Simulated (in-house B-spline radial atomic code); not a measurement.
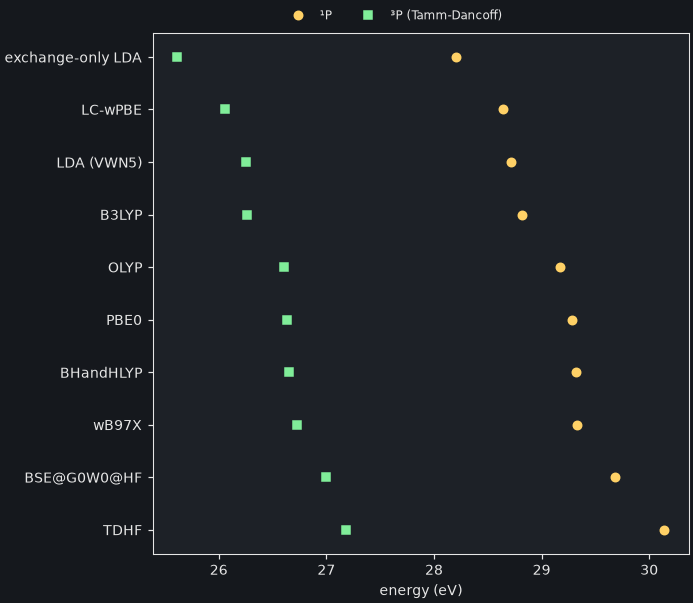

Db⁵⁺ (Z = 105), configuration [Rn] 5f14. All runs are linear response, scalar-relativistic (spin-free X2C), without spin-orbit coupling, computed with an in-house B-spline radial code. The plot shows the lowest ¹P (full response) and ³P (Tamm-Dancoff) excitations, 5f→6d, by B3LYP, BHandHLYP, BSE@G0W0@HF, LC-wPBE, LDA (VWN5), OLYP, PBE0, TDHF, exchange-only LDA and wB97X.

Question: How far do the methods spread?

Answer: The ¹P energy runs from 28.2 eV (exchange-only LDA) to 30.1 eV (TDHF), the ³P energy from 25.6 eV (exchange-only LDA) to 27.2 eV (TDHF). The gap between the two (full singlet less Tamm-Dancoff triplet) is smallest for LDA (VWN5) (2.46 eV) and largest for TDHF (2.96 eV). The BSE values tend to lie high, as only levels near the gap carry their own quasiparticle shift. Spin-orbit splitting, absent here, is large and would split and mix these terms.

Timing: 10 timed runs behind this took 3.2 to 5.7 s of wall time each (median 4.8 s), on one thread of AMD EPYC 9R45 (Zen 5). The hosts were shared with other jobs.
